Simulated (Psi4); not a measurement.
# UHF/STO-3G run of CH2NOSn (SMILES O=C=[N][SnH2])

What is the vertical doublet–quartet gap of CH2NOSn at UHF/STO-3G? 

The calculation is run with Psi4 1.11.

1 further run of the same task is left out (set aside as unsound or not needed).

## 1. The structure to begin with

The species is CH2NOSn (6 atoms), meant as a doublet with charge 0. As SMILES, `O=C=[N][SnH2]`. The coordinates come from a PBE0-D4/def2-TZVP relaxation.

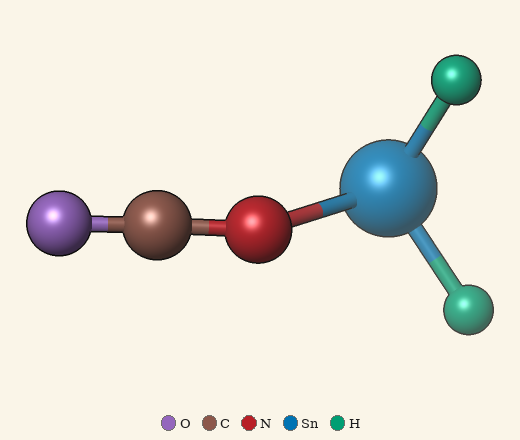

The structure, seen from a chosen angle (oxygen purple, carbon brown, nitrogen red, tin blue, hydrogen teal).

## 2. A single-point energy at UHF/STO-3G

File calc.in:

```
memory 1600 MB

molecule system {
  0 2
  O      1.570300    -2.129800     1.227400
  C      1.069400    -1.201300     0.724700
  N      0.608600    -0.217300     0.215700
  Sn    -1.068500     0.526400    -0.649600
  H     -0.474600     1.299100    -2.067100
  H     -1.663100     1.659000     0.502600
  units angstrom
  symmetry c1
}

set reference uhf
set puream true
set e_convergence 1e-09
set d_convergence 1e-08
set scf_type pk
set maxiter 100

E, wfn = energy("scf/STO-3G", return_wfn=True)
oeprop(wfn, "WIBERG_LOWDIN_INDICES", "MULLIKEN_CHARGES", "QUADRUPOLE")
```

The run is started by

```console
$ psi4 -i calc.in -o calc.out -n 1
```

calc.out:

```text
[...]
  Running in c1 symmetry.
[...]
  Nuclear repulsion =  282.966848168127683
[...]
  Multiplicity = 2
[...]
  Nalpha       = 37
  Nbeta        = 36
[...]
    Number of basis functions: 44
[...]
   @UHF iter   1: -6129.01409175429035   -3.92037e+00   1.44834e-02 DIIS/ADIIS
[...]
   @UHF iter  20: -6129.41211015630688   -9.09495e-12   7.35092e-09 DIIS
[...]
   @S^2 Observed:                7.542926448E-01
[...]
    Orbital Energies [Eh]
    ---------------------
    Alpha Occupied:
       1A   -1029.899435     2A   -153.531167     3A   -145.361231
       4A   -145.360394     5A   -145.360135     6A    -29.607857
       7A    -26.591282     8A    -26.589696     9A    -26.588738
      10A    -20.262775    11A    -18.192490    12A    -18.192146
      13A    -18.191603    14A    -18.190552    15A    -18.190517
      16A    -15.240427    17A    -11.151199    18A     -4.819592
      19A     -3.575313    20A     -3.571389    21A     -3.568419
      22A     -1.346757    23A     -1.117344    24A     -0.900704
      25A     -0.895601    26A     -0.892955    27A     -0.890004
      28A     -0.889670    29A     -0.629128    30A     -0.556664
      31A     -0.539496    32A     -0.535007    33A     -0.463759
      34A     -0.405364    35A     -0.318714    36A     -0.276167
[...]
  @UHF Final Energy: -6129.41211015630688
   => Energetics <=
    Nuclear Repulsion Energy =            282.9668481681276830
    One-Electron Energy =               -9039.3252318771210412
    Two-Electron Energy =                2626.9462735526872166
    Total Energy =                      -6129.4121101563068805
  UHF NO Occupations:
  HONO-2 :   35  A 1.9998218
  HONO-1 :   36  A 1.9983300
[...]
 Multipole Moments:
 ------------------------------------------------------------------------------------
     Multipole            Electronic (a.u.)      Nuclear  (a.u.)        Total (a.u.)
 ------------------------------------------------------------------------------------
 L = 1.  Multiply by 2.5417464519 to convert [e a0] to [Debye]
 Dipole X            :        -10.8058755            9.4406945           -1.3651810
 Dipole Y            :          6.0276688           -5.6303242            0.3973446
 Dipole Z            :         -6.5041493            5.7851497           -0.7189996
 Magnitude           :                                                    1.5932866
 L = 2.  Multiply by 1.3450342976 to convert [e a0^2] to [Debye ang]
 Quadrupole XX       :       -300.3223081          268.8519658          -31.4703423
 Quadrupole XY       :        237.6098717         -234.0371231            3.5727486
[...]
  Mulliken Charges: (a.u.)
   Center  Symbol    Alpha    Beta     Spin     Total
       1     O     4.17733  4.11062  0.06671 -0.28795
       2     C     2.83510  2.82931  0.00579  0.33559
       3     N     3.75117  3.78331 -0.03214 -0.53448
       4    SN    25.04480 24.11741  0.92739  0.83779
       5     H     0.59554  0.57991  0.01563 -0.17545
       6     H     0.59606  0.57944  0.01662 -0.17550
   Total alpha = 37.00000, Total beta = 36.00000, Total charge = -0.00000
  Wiberg Bond Indices using Orthogonal Lowdin Orbitals:
[...]
```

It took 1.6 s on 1 thread of Intel Xeon 6975P-C (Granite Rapids), shared host; peak memory 0.19 GiB.

## 3. The quartet: energy and gradient at UHF/STO-3G

File job.in:

```
memory 1.6 GB

molecule mol {
  0 4
  O      2.96743693    -4.02473870     2.31944985
  C      2.02087312    -2.27012799     1.36948452
  N      1.15008732    -0.41063749     0.40761393
  Sn    -2.01917236     0.99475183    -1.22756609
  H     -0.89686402     2.45494321    -3.90625287
  H     -3.14280352     3.13505564     0.94977635
  units au
  symmetry c1
}

set {
  basis         STO-3G
  reference     uhf
  puream        true
  e_convergence 1e-09
  d_convergence 1e-08
  scf_type      pk
  maxiter       100
}

result = gradient("hf")
```

The run is started by

```console
$ psi4 -n 1 job.in job.out
```

job.out:

```text
[...]
  Running in c1 symmetry.
[...]
  Nuclear repulsion =  282.966848429616391
[...]
  Multiplicity = 4
[...]
  Nalpha       = 38
  Nbeta        = 35
[...]
    Number of basis functions: 44
[...]
   @UHF iter   1: -6128.59390073238683   -3.50018e+00   1.51289e-02 ADIIS/DIIS
[...]
   @UHF iter  32: -6129.22010778273761   -1.63709e-11   8.82120e-09 DIIS
[...]
   @S^2 Observed:                3.835965738E+00
[...]
    Orbital Energies [Eh]
    ---------------------
    Alpha Occupied:
       1A   -1029.879839     2A   -153.511987     3A   -145.342000
       4A   -145.341246     5A   -145.340908     6A    -29.589334
       7A    -26.572727     8A    -26.571282     9A    -26.570274
      10A    -20.352526    11A    -18.173716    12A    -18.173473
      13A    -18.172866    14A    -18.172037    15A    -18.171905
      16A    -15.316745    17A    -11.022457    18A     -4.803147
      19A     -3.558731    20A     -3.555420    21A     -3.552152
      22A     -1.402994    23A     -1.163059    24A     -0.885693
      25A     -0.879536    26A     -0.876066    27A     -0.873494
      28A     -0.873240    29A     -0.671514    30A     -0.635502
      31A     -0.592351    32A     -0.569986    33A     -0.496238
      34A     -0.456759    35A     -0.407021    36A     -0.369922
[...]
  @UHF Final Energy: -6129.22010778273761
   => Energetics <=
    Nuclear Repulsion Energy =            282.9668484296163911
    One-Electron Energy =               -9039.6469884265607106
    Two-Electron Energy =                2627.4600322142059667
    Total Energy =                      -6129.2201077827385234
  UHF NO Occupations:
  HONO-2 :   36  A 1.0000000
  HONO-1 :   37  A 1.0000000
[...]
 Multipole Moments:
 ------------------------------------------------------------------------------------
     Multipole            Electronic (a.u.)      Nuclear  (a.u.)        Total (a.u.)
 ------------------------------------------------------------------------------------
 L = 1.  Multiply by 2.5417464519 to convert [e a0] to [Debye]
 Dipole X            :        -10.4981497            9.4406945           -1.0574552
 Dipole Y            :          5.7370857           -5.6303242            0.1067615
 Dipole Z            :         -6.3555498            5.7851497           -0.5704001
 Magnitude           :                                                    1.2062196
[...]
  -Total Gradient:
     Atom            X                  Y                   Z
    ------   -----------------  -----------------  -----------------
       1       -0.099718017770     0.200034149298    -0.108054305329
       2        0.025007802643    -0.024714865446     0.019152587718
       3        0.060958756145    -0.179686840476     0.089150770088
       4        0.017504354027    -0.027574792327     0.005411178658
       5        0.007024074766     0.012524239858    -0.026185638550
       6       -0.010776970556     0.019418109535     0.020525406941
[...]
```

It took 2.2 s on 1 thread of Intel Xeon 6975P-C (Granite Rapids), shared host; peak memory 0.19 GiB.

## 4. Outcome

Level: UHF/STO-3G.

```
                                        quantity           value
                           doublet: total energy  -6129.41211 Eh
                          doublet: dipole moment          4.05 D
     doublet: HOMO energy (highest over α and β)        -6.04 eV
      doublet: LUMO energy (lowest over α and β)         3.91 eV
                                   doublet: ⟨S²⟩           0.754
                           quartet: total energy  -6129.22011 Eh
                          quartet: dipole moment          3.07 D
     quartet: HOMO energy (highest over α and β)        -1.24 eV
      quartet: LUMO energy (lowest over α and β)         4.23 eV
                                   quartet: ⟨S²⟩           3.836
               quartet: largest force on an atom     12.766 eV/Å
vertical energy of the quartet above the doublet        5.225 eV
```

In words: At this shape the quartet lies 5.22 eV (504 kJ/mol) above the doublet. In a minimal basis such a difference can be off by several eV, whatever the method. Mulliken charges (doublet) run from -0.53 on N3 to +0.84 on Sn4; they depend strongly on the basis. Relativity is left out (doublet) although the molecule holds a heavy atom. Relativity is left out (quartet) although the molecule holds a heavy atom.
